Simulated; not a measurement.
A series of calculations on C$_{2}$H$_{10}$Ge

**1. Relaxation**

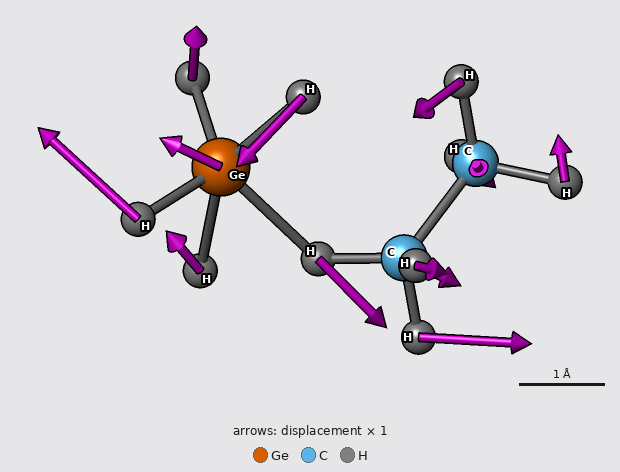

A relaxation of C₂H₁₀Ge (started from a transition state, displaced along its imaginary mode). The starting structure is drawn; purple arrows show the displacements, at their true length. The two geometries are superimposed by the best rigid fit.

Style: ball-and-stick. Shown at a tilt.

Theory: RKS PBE0-D4/def2-TZVP.

Input file:
```yaml
crystal:
  periodic: [false, false, false]
  atoms:
    - {symbol: Ge, position_ang: [-0.483481, -0.060195, 1.576107]}
    - {symbol: C, position_ang: [0.775515, -0.311267, -0.513343]}
    - {symbol: C, position_ang: [-0.020373, 0.562073, -1.488688]}
    - {symbol: H, position_ang: [0.056567, 1.437789, 1.271657]}
    - {symbol: H, position_ang: [-2.029682, 0.098308, 1.368849]}
    - {symbol: H, position_ang: [0.160499, -0.433053, 2.844051]}
    - {symbol: H, position_ang: [0.097420, -0.897425, 0.147103]}
    - {symbol: H, position_ang: [-0.675179, -1.741488, 1.105152]}
    - {symbol: H, position_ang: [1.090872, -1.233304, -0.944529]}
    - {symbol: H, position_ang: [1.661410, 0.231448, -0.075071]}
    - {symbol: H, position_ang: [-0.363332, 1.499414, -1.062953]}
    - {symbol: H, position_ang: [0.610802, 0.826018, -2.348847]}
    - {symbol: H, position_ang: [-0.881039, 0.021881, -1.879290]}
basis:
  gaussian: {orbitals: def2-TZVP}
hamiltonian: {xc: pbe0, dispersion: d4}
relax: {f_tol: 0.005, max_steps: 200}
```

Launched with:
```bash
dft run in.yaml --threads 8 --pin off --events-out ev --progress --plain --max-ram 19148MiB
```

Question: Atoms of which element are displaced furthest, and by how much?

Answer: Hydrogen: up to 1.64 Å, against 0.84 Å for germanium.

Question: What happened in the run?

Answer: The atom that moves furthest after the best rigid fit is H6 (1.64 Å). By element the largest moves are H 1.64 Å, Ge 0.84 Å, C 0.78 Å. Some distances before and after: Ge1–H7 1.755 → 3.693 Å, Ge1–C2 2.452 → 4.068 Å, Ge1–H8 1.757 → 1.534 Å, Ge1–H4 1.621 → 1.534 Å. Bonds break, among them: Ge1–H7 (1.76 → 3.69 Å). Among the angles between lasting bonds that change: H4–Ge1–H8 150.5° → 109.6°, H5–Ge1–H8 87.3° → 109.4°, H7–C2–H9 88.0° → 107.5°. The energy falls by 70.7 kcal/mol in 32 accepted moves (37 points after the start). Largest force component: 2.2 eV/Å at the start, 0.0047 eV/Å at the end. The line search rejected the trial steps at points 7, 17, 26, 27, 30 of the run, counted from 0. The forces were under the threshold at step 28 (counted from 0), but the run went on from there. Cost: 48 s on 8 threads of Arm Neoverse V1, on a shared host.

**2. Relaxation**

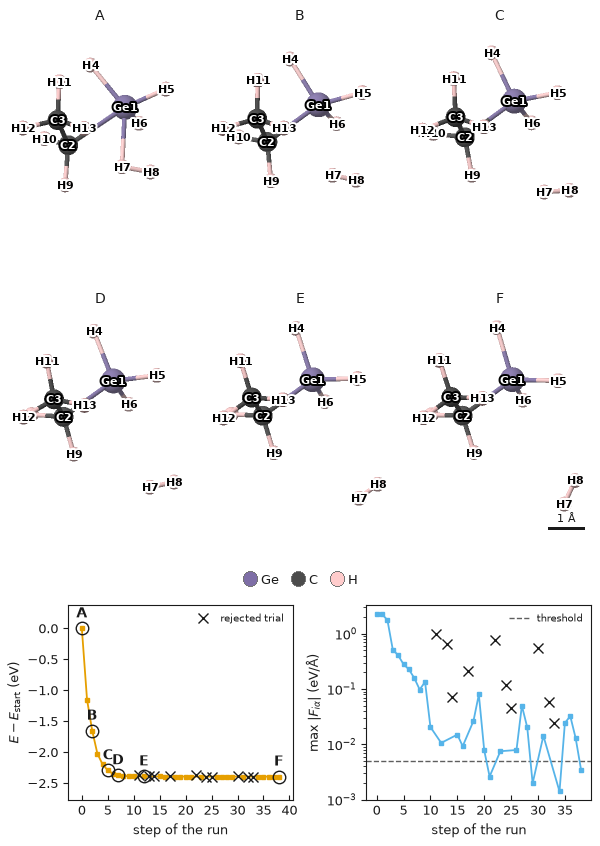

Frames of a relaxation of C2H10Ge (started from a transition state, displaced along its imaginary mode), marked on the history of the run. A ball-and-stick model, seen from a free direction.

The calculation used an electronic-structure code, RKS PBE0-D4/def2-TZVP. (force threshold 0.005 eV/Å; at most 200 steps)

**What happens along the run?**

After 28 accepted moves (38 points after the start) the energy has fallen by 2.393 eV. The largest force component goes from 2.3 to 0.0035 eV/Å. The line search rejected the trial steps at points 11, 13, 14, 17, 22, 24, 25, 30 and more of the run, counted from 0. The forces were under the threshold at step 21 (counted from 0), but the run went on from there. The atom that moves furthest after the best rigid fit is H7 (1.95 Å). Largest moves by element: H 1.95 Å, Ge 0.47 Å, C 0.40 Å. Some distances before and after: Ge1–H7 1.788 → 3.864 Å, Ge1–H8 2.022 → 3.437 Å, Ge1–C2 2.148 → 1.960 Å, H7–H8 0.833 → 0.746 Å. Bonds break, among them: Ge1–H7 (1.79 → 3.86 Å). Bond angles that change, for instance: C2–Ge1–H4 87.8° → 110.1°, Ge1–C2–H9 127.7° → 107.6°, Ge1–C2–H10 93.7° → 107.6°. From step 0 to 2: H7 moves most (0.38 Å), energy −1.652 eV. From step 2 to 5: H7 moves most (0.59 Å), energy −0.641 eV. From step 5 to 7: H7 moves most (0.38 Å), energy −0.080 eV. From step 7 to 12: H7 moves most (0.41 Å), energy −0.018 eV. From step 12 to 38: H7 moves most (0.32 Å), energy −0.003 eV.

| step | E − E(0), eV | largest force component, eV/Å | note |
| --- | --- | --- | --- |
| 0 | 0.0000 | 2.3110 |  |
| 1 | -1.1479 | 2.2620 |  |
| 2 | -1.6517 | 1.7718 |  |
| 3 | -2.0219 | 0.5182 |  |
| 4 | -2.1957 | 0.4062 |  |
| 5 | -2.2922 | 0.2813 |  |
| 6 | -2.3457 | 0.2266 |  |
| 7 | -2.3722 | 0.1579 |  |
| 8 | -2.3833 | 0.0980 |  |
| 9 | -2.3845 | 0.1346 |  |
| 10 | -2.3886 | 0.0206 |  |
| 11 | -2.3708 | 1.0051 | rejected |
| 13 | -2.3819 | 0.6442 | rejected |
| 14 | -2.3903 | 0.0726 | rejected |
| 16 | -2.3913 | 0.0093 |  |
| 17 | -2.3908 | 0.2117 | rejected |
| 19 | -2.3917 | 0.0798 |  |
| 20 | -2.3922 | 0.0078 |  |
| 22 | -2.3719 | 0.7768 | rejected |
| 23 | -2.3924 | 0.0075 |  |
| 25 | -2.3924 | 0.0447 | rejected |
| 26 | -2.3925 | 0.0079 |  |
| 28 | -2.3927 | 0.0203 |  |
| 29 | -2.3928 | 0.0020 |  |
| 31 | -2.3929 | 0.0143 |  |
| 32 | -2.3929 | 0.0572 | rejected |
| 34 | -2.3929 | 0.0014 |  |
| 35 | -2.3930 | 0.0244 |  |
| 37 | -2.3930 | 0.0130 |  |
| 38 | -2.3931 | 0.0035 |  |

**3. Reaction**

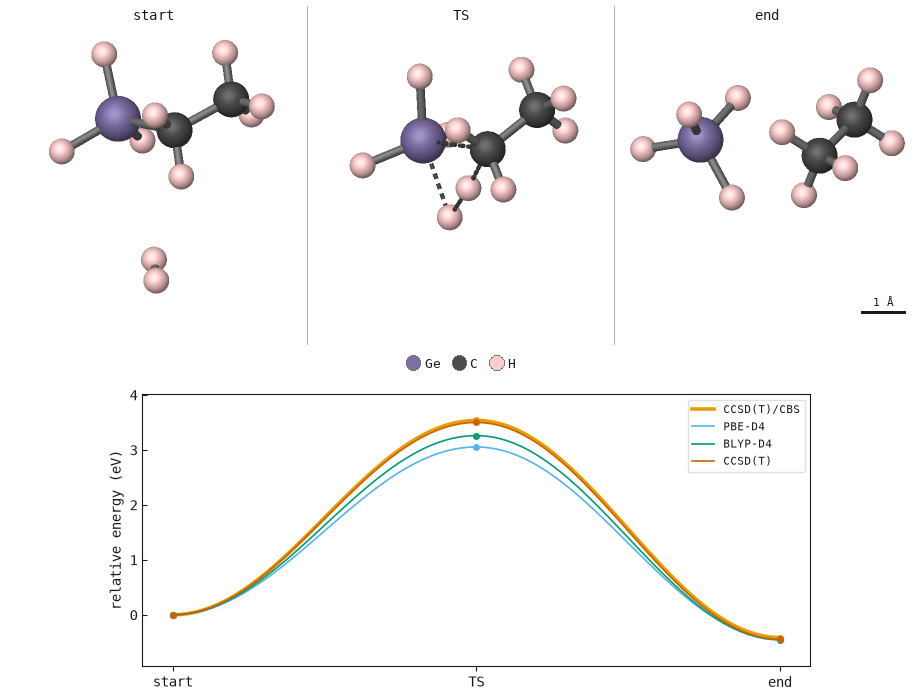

A reaction step of C2H10Ge, with its energy diagram. Style: ball-and-stick. Shown at a tilt. Dashed sticks mark bonds that form or break.

Stationary points at PBE0-D4/def2-TZVP, single-point energies with CCSD(T)/CBS, PBE-D4, BLYP-D4, CCSD(T) (def2-TZVPP where no basis is named). The energies are electronic, without zero-point or thermal terms, and both ends are the minima reached downhill from the saddle, with any fragments still in contact. CCSD(T)/CBS stands for a frozen-core estimate: MP2 correlation extrapolated from def2-TZVPP and def2-QZVPP, CCSD(T) minus MP2 from the smaller set.

### What happens, and what does it cost?

Counted by bonded pieces, the start holds C₂H₈Ge + H₂ and the end holds C₂H₆ + GeH₄. From the start over the saddle to the end, bonds form: Ge–H (3.44 → 1.89 → 1.53 Å), C–H (3.83 → 1.38 → 1.09 Å). Bonds break: C–Ge (1.96 → 2.30 → 4.07 Å), H–H (0.75 → 1.16 → 2.89 Å). The saddle has one imaginary mode, 1848i cm⁻¹. With CCSD(T)/CBS the barrier is 3.54 eV from the start and 3.95 eV from the end, and the end lies 0.41 eV below the start.

| level | barrier from the start (eV) | barrier from the end (eV) | the end less the start (eV) |
| --- | --- | --- | --- |
| CCSD(T)/CBS | 3.54 | 3.95 | −0.41 |
| PBE-D4 | 3.05 | 3.50 | −0.44 |
| BLYP-D4 | 3.26 | 3.72 | −0.46 |
| CCSD(T) | 3.50 | 3.95 | −0.45 |

Against CCSD(T)/CBS, CCSD(T) comes closest on the barrier from the start (−0.04 eV) and PBE-D4 misses most (−0.48 eV).

Limits of the set-up: the start holds two separate molecules, 2.9 Å apart at their closest, whose relative position is a soft coordinate.
